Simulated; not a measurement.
# Ring statistics of amorphous silicon

Amorphous silicon at 2.32 g/cm³. 128 atoms were melted at 2500 K with the EDIP potential (1998) and cooled to 500 K at 50 K/ps. After that the atoms were relaxed with PBE in the fixed cell. The density is an input, not a result.

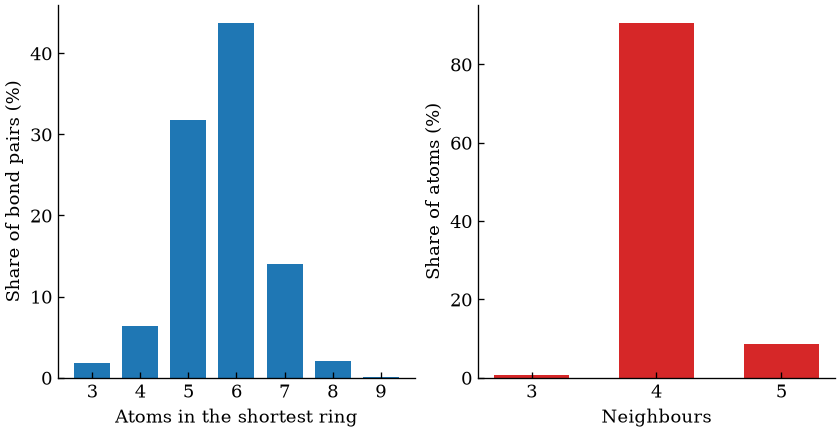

For every two bonds that meet at an atom, the left panel takes the smallest closed loop of bonds that runs through both. In crystalline silicon, germanium and diamond this is always a ring of six. Here 44 % of the pairs close in six atoms, 32 % in five and 14 % in seven. 91 % of the atoms have four neighbours, 9 % five and 1 % three. Odd rings can't occur in a diamond lattice, so they measure how far the network is from a crystal.

Unless a measurement is named, the values are calculated.

The run (relaxation of atoms, PBE, Si, 128 atoms, k-mesh 1×1×1, cutoff 420 eV) took 7.2 min on 4 threads of Arm Neoverse V2, shared host.
